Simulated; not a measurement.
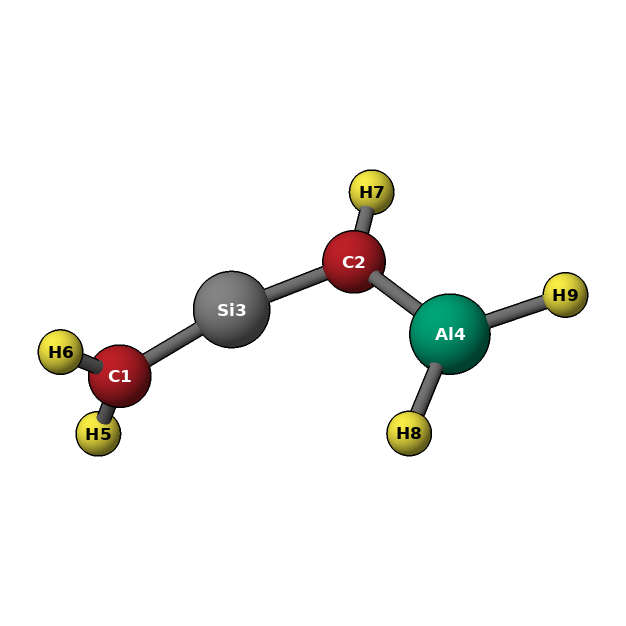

The questions are on Mulliken charges. Computed geometry: PBE-D4/def2-SVP optimisation. No frequency run is at hand to confirm it as a minimum. Properties computed with RKS PBE-D4/def2-SVP.

List the Mulliken charges.

```tsv
atom	value (e)
C1	−0.34
C2	−0.50
Si3	0.37
Al4	0.46
H5	0.10
H6	0.10
H7	0.10
H8	−0.14
H9	−0.14
```

Mulliken values depend strongly on the basis set and can even reverse the polarity of a bond.

Timing: the run behind this (9 atoms in its input) took 27 s of wall time on 2 threads of Arm Neoverse V1. The host was shared, and the program was a development build.
